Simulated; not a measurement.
# SiC/Be2C/TaN: a contact from a semiconductor to a metal, part 5 of 6

Is SiC/Be2C/TaN a contact for electrons or for holes? The semiconductor is SiC zinc blende(111), undoped, with its far face capped by hydrogen, and the metal is TaN rock salt(111), with Be2C fluorite(111) between them (whole trilayers). After relaxation the nearest pair at the metal is Ta–Be at 2.67 Å, at a slant. The common net has a side of 3.097 Å, which strains the semiconductor by +0.0 %, the layer between by +1.1 % and the metal by -0.9 %, against typed lattice constants near PBE's. The first steps treat the bulk crystals alone.

PBE DFT, plane waves, PAW files (the session's first sound run).

So far. Step 4 (Relaxing the interfaces): The largest force component on a free atom ends at 0.0098 eV/Å. At one or more of this run's solves the program warned of density in the dipole ramp over its bound, where dipole, forces and levels can be off. Step 5 (T(E) from the semiconductor into the metal, atomic …): The semiconductor's channels close between -1.00 and +0.40 eV.

## (6) The contact's transmission, atomic planes in the barrier 9, gap between the electrodes 10.49 Å

Level of this step: PBE DFT, plane waves, PAW files; ballistic transmission by layer matching between semi-infinite leads.

System of this step: SiC/Be2C/TaN. The cell holds 38 atoms: 10 C, 7 Si, 6 Be, 7 Ta, 7 N and 1 H. Cell: a = 3.097 Å, b = 3.097 Å, c = 58.079 Å, α = 90.0°, β = 90.0°, γ = 120.0°. Regions: left electrode, 14 atoms (7 C and 7 Si); barrier, 9 atoms (6 Be and 3 C); right electrode, 14 atoms (7 Ta and 7 N). Vacuum lies along c.

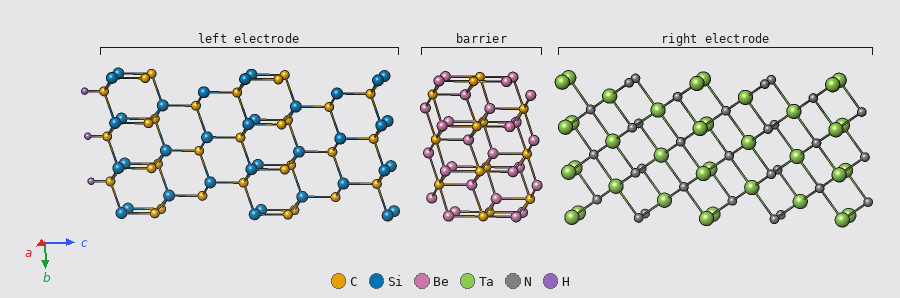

The cell of this step (carbon orange, silicon blue, beryllium pink, tantalum green, nitrogen grey, hydrogen purple). Bonds to atoms that aren't drawn are left out. 1×3×1 cells are drawn. Some periodic images of atoms are drawn too.

A thicker layer between them.

input.yaml reads:

```yaml
crystal:
  lattice:
    - [3.097, 0.0, 0.0]
    - [-1.5485, 2.6820806755, 0.0]
    - [0.0, 0.0, 58.0794247414]
  atoms:
    - { symbol: C, position: [0.66666667, 0.33333333, 0.1394641913] }
    - { symbol: Si, position: [0.0, 0.0, 0.1503477242] }
    - { symbol: C, position: [0.0, 0.0, 0.1830023709] }
    - { symbol: Si, position: [0.33333333, 0.66666667, 0.1938859039] }
    - { symbol: C, position: [0.33333333, 0.66666667, 0.2265405506] }
    - { symbol: Si, position: [0.66666667, 0.33333333, 0.2374240836] }
    - { symbol: C, position: [0.66666667, 0.33333333, 0.2700787303] }
    - { symbol: Si, position: [0.0, 0.0, 0.2809622633] }
    - { symbol: C, position: [0.0, 0.0, 0.31361691] }
    - { symbol: Si, position: [0.33333333, 0.66666667, 0.324500443] }
    - { symbol: C, position: [0.33333333, 0.66666667, 0.3571550897] }
    - { symbol: Si, position: [0.66666667, 0.33333333, 0.3680386227] }
    - { symbol: C, position: [0.66666667, 0.33333333, 0.4008156821] }
    - { symbol: Si, position: [0.0, 0.0, 0.4113812457] }
    - { symbol: Be, position: [0.33333333, 0.66666667, 0.4514732682] }
    - { symbol: C, position: [0.66666667, 0.33333333, 0.461792005] }
    - { symbol: Be, position: [0.0, 0.0, 0.4711320818] }
    - { symbol: Be, position: [0.66666667, 0.33333333, 0.4938469903] }
    - { symbol: C, position: [0.0, 0.0, 0.5050350666] }
    - { symbol: Be, position: [0.33333333, 0.66666667, 0.5147242826] }
    - { symbol: Be, position: [0.0, 0.0, 0.5373875748] }
    - { symbol: C, position: [0.33333333, 0.66666667, 0.548010302] }
    - { symbol: Be, position: [0.66666667, 0.33333333, 0.5580009705] }
    - { symbol: Ta, position: [0.0, 0.0, 0.5920697843] }
    - { symbol: "N", position: [0.33333333, 0.66666667, 0.6136440162] }
    - { symbol: Ta, position: [0.66666667, 0.33333333, 0.6353622097] }
    - { symbol: "N", position: [0.0, 0.0, 0.657554317] }
    - { symbol: Ta, position: [0.33333333, 0.66666667, 0.6797464243] }
    - { symbol: "N", position: [0.66666667, 0.33333333, 0.7019385316] }
    - { symbol: Ta, position: [0.0, 0.0, 0.724130639] }
    - { symbol: "N", position: [0.33333333, 0.66666667, 0.7463227463] }
    - { symbol: Ta, position: [0.66666667, 0.33333333, 0.7685148536] }
    - { symbol: "N", position: [0.0, 0.0, 0.790706961] }
    - { symbol: Ta, position: [0.33333333, 0.66666667, 0.8128990683] }
    - { symbol: "N", position: [0.66666667, 0.33333333, 0.8350911756] }
    - { symbol: Ta, position: [0.0, 0.0, 0.8572832829] }
    - { symbol: "N", position: [0.33333333, 0.66666667, 0.8794753903] }
    - { symbol: H, position: [0.66666667, 0.33333333, 0.1205246097] }
kpoints:
  mp_grid: { grid: [12, 12, 1] }
scf:
  occupations: { method: fermi_dirac, width: 0.1 }
  max_iter: 150
hamiltonian:
  xc: pbe
efield:
  axis: 3
  dipole_correction: true
output:
  transmission:
    kmesh: [18, 18]
    e_range: [-2.5, 2.5]
    de: 0.05
    leads: [[5, 7], [30, 32]]
  dos: { projected: true, e_range: [-6, 5], de: 0.05 }
  write_potential: true
  write_density: true
  volumetric_format: npy
```

Launch:

```console
$ dft run input.yaml --threads 4 --pin off --max-ram 16384MiB --backend cpu --events-out ev --progress --plain --runs-dir out
```

Numbers of over 12 decimals in the logs are rounded to 6 here.

Log:

```text
[...]
Crystal: 38 atoms, lattice volume = 482.431 Å³
Basis set: ecut = 420 eV, 9375 PW (Γ)
Bands: 142, of which v1, the nominal top of the filled ones, is band 104 counted from 1 (103 counted from 0)
Symmetry: 6 space group operations
[...]
k-points: 19 of 144 (time reversal used)
[...]
SCF iter   1: F=—  HF=-79758.656348 eV  |F-HF|=—  |Δ(HF+E_count)|=         —  Δρ=8.35e-3  dr2=2.21e1  ethr=1.77e-3  p=-0.204 e·Å  D=-7.64e-2 V/Å  ΔV_dip=4.44 eV  dr2_dipole=2.59e0  V_vac-E_F(+/−)=6.61/2.15 eV  ⟨swp⟩=9.3  Hψ=15343  notcnv=0  defer=123
[...]
SCF iter  14: F=-79758.402616 eV  HF=-79758.402616 eV  |F-HF|=2.74e-9  |Δ(HF+E_count)|=   3.31e-8  Δρ=7.59e-7  dr2=6.17e-9  ethr=4.83e-11  p=-0.190 e·Å  D=-7.15e-2 V/Å  ΔV_dip=4.15 eV  dr2_dipole=4.17e-10  V_vac-E_F(+/−)=7.39/3.24 eV  ⟨swp⟩=21.4  Hψ=12190  notcnv=0
[...]
SCF 1 converged in 14 iterations: F = -79758.402616 eV  dr2 = 6.17e-9
[...]
transmission: 196 of 1924 steps passed
transmission: 388 of 1924 steps passed
[...]
transmission: 1924 of 1924 steps passed
[...]
SCF converged after 14 iterations
Free energy (F): -79758.402616 eV
[...]
Internal energy: -79758.159408 eV  (E = F + TS)
E sigma→0 (E₀):  -79758.281012 eV
Entropy (-TS):   -0.243208 eV (-6.400 meV/atom)
Fermi energy:    9.675587 eV
Dipole field:    D = -0.071435 V/Å  (p = -0.190452 e·Å, saw-weighted, corrected)
Work function:   Φ+ = 7.3887 eV   Φ− = 3.2399 eV
[...]
--- Band table (eV; the first three rows and the last of 19) ---
  k-point 0: bands = [... 100 lower, 8.7586, 9.0264, 9.0264, 9.2291, 9.3070, 9.3070, 9.7226, 9.7472, ... 34 higher]
  k-point 1: bands = [... 100 lower, 8.7770, 8.8436, 9.0228, 9.1127, 9.2612, 9.4472, 9.5981, 9.8884, ... 34 higher]
  k-point 2: bands = [... 100 lower, 8.6727, 8.7733, 9.0784, 9.3105, 9.4924, 9.6866, 9.9470, 10.1897, ... 34 higher]
  k-point 18: bands = [... 100 lower, 9.3386, 9.4540, 9.5631, 9.6776, 10.0817, 10.2023, 10.2857, 10.6696, ... 34 higher]
--- Transmission ---
  basis      : 73 plane waves across, 52 finite elements along
  points     : 37, standing for a mesh of 18 x 18
[...]
channels       : 0.000000e0 a spin
[...]
slowest decay  : 0.1633 /Å at (0.5000, 0.0000)
[...]
channels       : 1.777778e0 a spin
[...]
slowest decay  : 0.0314 /Å at (0.3333, 0.3333)
  junction   : crystal 0 to crystal 1, 16.95 to 41.92 Å
    transmission   : 0.000000e0 a spin
[...]
```

It took 2.5 min on 4 threads of Arm Neoverse V2, shared host; peak memory 2.6 GiB; 9.6 min of CPU time.

This step gave:

```
free energy                      : -79758.4026 eV
Fermi energy                     : 9.676 eV
potential step in the lower lead : 13.5 meV
potential step in the upper lead : 26.4 meV
```

One spin. Transmission, zone mean against energy, zero at the Fermi level:

| energy (eV) | transmission, zone mean |
| --- | --- |
| -2.5000 | 0.142 |
| -2.2500 | 0.220 |
| -2.1500 | 0.311 |
| -2.0500 | 0.315 |
| -2.0000 | 0.283 |
| -1.7500 | 0.185 |
| -1.5000 | 0.101 |
| -1.2500 | 0.0500 |
| -1.0000 | 9.1e-4 |
| -0.7500 | 0 |
| -0.5000 | 0 |
| -0.2500 | 0 |
| 0.0000 | 0 |
| 0.2500 | 0 |
| 0.5000 | 7.1e-5 |
| 0.7500 | 0.00139 |
| 1.0000 | 0.0499 |
| 1.2500 | 0.00769 |
| 1.5000 | 0.00889 |
| 1.7500 | 0.0135 |
| 2.0000 | 0.0135 |
| 2.2500 | 0.0396 |
| 2.5000 | 0.0441 |

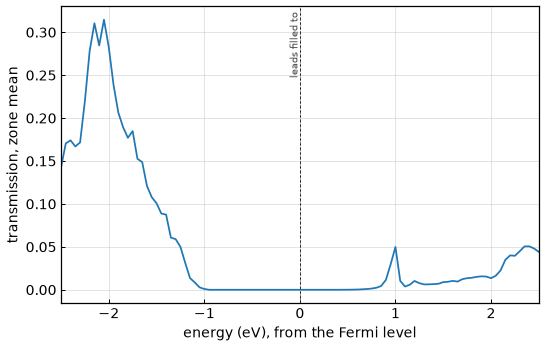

Transmission, zone mean, plotted against energy.

One spin. Open channels, zone mean against energy, zero at the Fermi level:

| energy (eV) | lower lead | upper lead |
| --- | --- | --- |
| -2.5000 | 1.52 | 0.843 |
| -2.2500 | 1.39 | 0.920 |
| -2.0000 | 1.05 | 1.07 |
| -1.7500 | 0.713 | 1.11 |
| -1.5000 | 0.472 | 1.30 |
| -1.2500 | 0.287 | 1.37 |
| -1.0000 | 0.0463 | 1.52 |
| -0.7500 | 0 | 1.59 |
| -0.5000 | 0 | 1.76 |
| -0.2500 | 0 | 1.78 |
| 0.0000 | 0 | 1.78 |
| 0.2500 | 0 | 1.82 |
| 0.5000 | 0.00926 | 1.84 |
| 0.7500 | 0.0648 | 2.17 |
| 1.0000 | 0.120 | 2.19 |
| 1.2500 | 0.176 | 2.56 |
| 1.5000 | 0.306 | 2.64 |
| 1.7500 | 0.343 | 2.93 |
| 2.0000 | 0.398 | 2.49 |
| 2.2500 | 0.528 | 2.54 |
| 2.5000 | 0.602 | 2.35 |

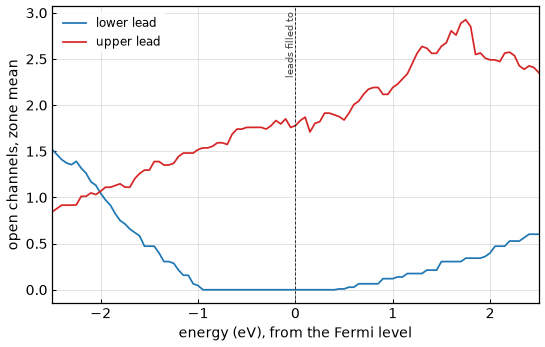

Open channels, zone mean against energy.

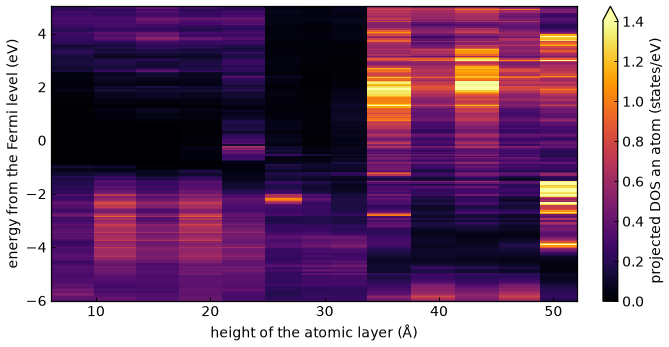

Projected DOS an atom over height of the atomic layer and energy from the Fermi level. Layers: H C Si C Si C Si C Si C Si C Si C Si Be C Be Be C Be Be C Be Ta N Ta N Ta N Ta N Ta N Ta N Ta N; projections on atoms miss part of the total, and the computed bands can run out at the top of the range; a column is the mean of 3 neighbouring layers, the last of those left over.

The semiconductor's channels close between -1.00 and +0.45 eV. In the worse lead the potential repeats within 26 meV, which the program flags as too much for a lead, so the metal lead, which has this step, is on the short side. At one or more of this run's solves the program warned of density in the dipole ramp over its bound, where dipole, forces and levels can be off.

## (7) T(E) from the semiconductor into the metal, atomic planes in the barrier 12, gap between the electrodes 13.02 Å

System of this step: SiC/Be2C/TaN. The cell holds 41 atoms: 11 C, 7 Si, 8 Be, 7 Ta, 7 N and 1 H. Cell: a = 3.097 Å, b = 3.097 Å, c = 60.608 Å, α = 90.0°, β = 90.0°, γ = 120.0°. Regions: left electrode, 14 atoms (7 C and 7 Si); barrier, 12 atoms (8 Be and 4 C); right electrode, 14 atoms (7 Ta and 7 N). Vacuum lies along c.

A thicker layer between them.

input.yaml reads:

```yaml
crystal:
  lattice:
    - [3.097, 0.0, 0.0]
    - [-1.5485, 2.6820806755, 0.0]
    - [0.0, 0.0, 60.6082368409]
  atoms:
    - { symbol: C, position: [0.66666667, 0.33333333, 0.1336452011] }
    - { symbol: Si, position: [0.0, 0.0, 0.1440746306] }
    - { symbol: C, position: [0.0, 0.0, 0.1753667981] }
    - { symbol: Si, position: [0.33333333, 0.66666667, 0.1857962276] }
    - { symbol: C, position: [0.33333333, 0.66666667, 0.217088395] }
    - { symbol: Si, position: [0.66666667, 0.33333333, 0.2275178246] }
    - { symbol: C, position: [0.66666667, 0.33333333, 0.258809992] }
    - { symbol: Si, position: [0.0, 0.0, 0.2692394215] }
    - { symbol: C, position: [0.0, 0.0, 0.300531589] }
    - { symbol: Si, position: [0.33333333, 0.66666667, 0.3109610185] }
    - { symbol: C, position: [0.33333333, 0.66666667, 0.342253186] }
    - { symbol: Si, position: [0.66666667, 0.33333333, 0.3526826155] }
    - { symbol: C, position: [0.66666667, 0.33333333, 0.3840920881] }
    - { symbol: Si, position: [0.0, 0.0, 0.3942168151] }
    - { symbol: Be, position: [0.33333333, 0.66666667, 0.4326360421] }
    - { symbol: C, position: [0.66666667, 0.33333333, 0.4425242409] }
    - { symbol: Be, position: [0.0, 0.0, 0.4514746132] }
    - { symbol: Be, position: [0.66666667, 0.33333333, 0.4732417672] }
    - { symbol: C, position: [0.0, 0.0, 0.4839630332] }
    - { symbol: Be, position: [0.33333333, 0.66666667, 0.4932479774] }
    - { symbol: Be, position: [0.0, 0.0, 0.5149656686] }
    - { symbol: C, position: [0.33333333, 0.66666667, 0.5256869347] }
    - { symbol: Be, position: [0.66666667, 0.33333333, 0.5349718788] }
    - { symbol: Be, position: [0.33333333, 0.66666667, 0.55668957] }
    - { symbol: C, position: [0.66666667, 0.33333333, 0.5668690756] }
    - { symbol: Be, position: [0.0, 0.0, 0.5764428944] }
    - { symbol: Ta, position: [0.33333333, 0.66666667, 0.6090902244] }
    - { symbol: "N", position: [0.66666667, 0.33333333, 0.6297642952] }
    - { symbol: Ta, position: [0.0, 0.0, 0.6505763209] }
    - { symbol: "N", position: [0.33333333, 0.66666667, 0.6718424869] }
    - { symbol: Ta, position: [0.66666667, 0.33333333, 0.6931086529] }
    - { symbol: "N", position: [0.0, 0.0, 0.714374819] }
    - { symbol: Ta, position: [0.33333333, 0.66666667, 0.735640985] }
    - { symbol: "N", position: [0.66666667, 0.33333333, 0.756907151] }
    - { symbol: Ta, position: [0.0, 0.0, 0.7781733171] }
    - { symbol: "N", position: [0.33333333, 0.66666667, 0.7994394831] }
    - { symbol: Ta, position: [0.66666667, 0.33333333, 0.8207056491] }
    - { symbol: "N", position: [0.0, 0.0, 0.8419718152] }
    - { symbol: Ta, position: [0.33333333, 0.66666667, 0.8632379812] }
    - { symbol: "N", position: [0.66666667, 0.33333333, 0.8845041472] }
    - { symbol: H, position: [0.66666667, 0.33333333, 0.1154958528] }
kpoints:
  mp_grid: { grid: [12, 12, 1] }
scf:
  occupations: { method: fermi_dirac, width: 0.1 }
  max_iter: 150
hamiltonian:
  xc: pbe
efield:
  axis: 3
  dipole_correction: true
output:
  transmission:
    kmesh: [18, 18]
    e_range: [-2.5, 2.5]
    de: 0.05
    leads: [[5, 7], [33, 35]]
  dos: { projected: true, e_range: [-6, 5], de: 0.05 }
  write_potential: true
  write_density: true
  volumetric_format: npy
```

Log:

```text
[...]
Crystal: 41 atoms, lattice volume = 503.436 Å³
Basis set: ecut = 420 eV, 9791 PW (Γ)
Bands: 149, of which v1, the nominal top of the filled ones, is band 108 counted from 1 (107 counted from 0)
Symmetry: 6 space group operations
[...]
k-points: 19 of 144 (time reversal used)
[...]
points     : 37, standing for a mesh of 18 x 18
[...]
channels       : 0.000000e0 a spin
[...]
slowest decay  : 0.1647 /Å at (0.5000, 0.0000)
[...]
channels       : 1.777778e0 a spin
[...]
slowest decay  : 0.0313 /Å at (0.3333, 0.3333)
  junction   : crystal 0 to crystal 1, 16.95 to 44.45 Å
    transmission   : 0.000000e0 a spin
[...]
[key lines of the parts left out:]
SCF converged after 14 iterations
Free energy (F): -80195.534320 eV
Fermi energy:    9.667187 eV
Dipole field:    D = -0.068287 V/Å  (p = -0.189985 e·Å, saw-weighted, corrected)
Work function:   Φ+ = 7.3873 eV   Φ− = 3.2488 eV
```

Wall time 3 min (4 threads); peak memory 2.8 GiB.

The semiconductor's channels close between -1.00 and +0.45 eV. In the worse lead the potential repeats within 25.8 meV, which the program flags as too much for a lead, so the metal lead, which has this step, is on the short side. At one or more of this run's solves the program warned of density in the dipole ramp over its bound, where dipole, forces and levels can be off.

## (8) The series together

Times are for 4 threads of Arm Neoverse V2, shared host. The series side by side:

| no. | gap between the electrodes (Å) | potential step in the lower lead (meV) | time | memory (GiB) |
| --- | --- | --- | --- | --- |
| 1 | 7.97 | 10.9 | 2.5 min | 2.4 |
| 2 | 10.49 | 13.5 | 2.5 min | 2.6 |
| 3 | 13.02 | 14.5 | 3 min | 2.8 |

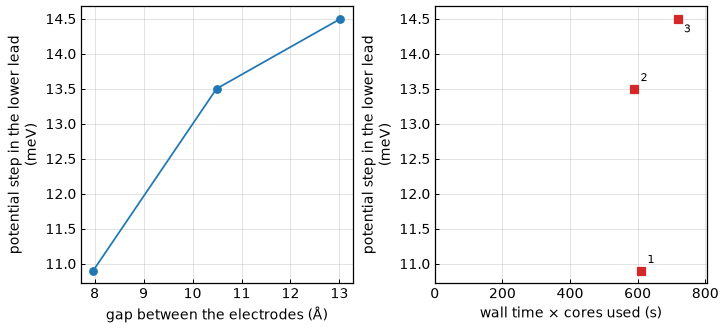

The series as plots; the last panel sets the first result against cost, with the runs numbered as in the table.

The runs together. The transmission, zone mean by energy, zero at the Fermi level:

| energy (eV) | 7.97 | 10.49 | 13.02 |
| --- | --- | --- | --- |
| -2.5000 | 0.266 | 0.142 | 0.152 |
| -2.2500 | 0.139 | 0.220 | 0.0905 |
| -2.2000 | 0.157 | 0.278 | 0.125 |
| -2.0500 | 0.130 | 0.315 | 0.181 |
| -2.0000 | 0.130 | 0.283 | 0.190 |
| -1.8500 | 0.135 | 0.189 | 0.275 |
| -1.7500 | 0.100 | 0.185 | 0.238 |
| -1.5000 | 0.0854 | 0.101 | 0.148 |
| -1.2500 | 0.0162 | 0.0500 | 0.0430 |
| -1.0000 | 5.3e-5 | 9.1e-4 | 0.00186 |
| -0.7500 | 0 | 0 | 0 |
| -0.5000 | 0 | 0 | 0 |
| -0.2500 | 0 | 0 | 0 |
| 0.0000 | 0 | 0 | 0 |
| 0.2500 | 0 | 0 | 0 |
| 0.5000 | 1.3e-4 | 7.1e-5 | 3.6e-5 |
| 0.7500 | 0.00180 | 0.00139 | 0.00180 |
| 1.0000 | 0.00684 | 0.0499 | 0.00163 |
| 1.1500 | 0.0653 | 0.00591 | 0.00109 |
| 1.2500 | 0.0404 | 0.00769 | 0.00175 |
| 1.5000 | 0.0403 | 0.00889 | 0.00380 |
| 1.7500 | 0.0461 | 0.0135 | 0.00962 |
| 2.0000 | 0.0667 | 0.0135 | 0.0146 |
| 2.2500 | 0.116 | 0.0396 | 0.0484 |
| 2.3500 | 0.129 | 0.0505 | 0.0584 |
| 2.5000 | 0.117 | 0.0441 | 0.0534 |

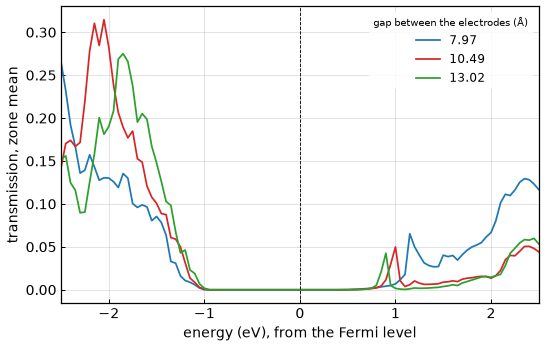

Transmission, zone mean, plotted against energy.

[end of part 5 of 6]

[Logs are printed without paths, hosts, clocks, repeated set-up lines and the standing remarks that a program may print on its own settings, such as how far it seeks lower states.]

[Hosts, paths, dates, database ids (printed as entryN), source tags and the programs' standing remarks are cut or masked in the printed files.]
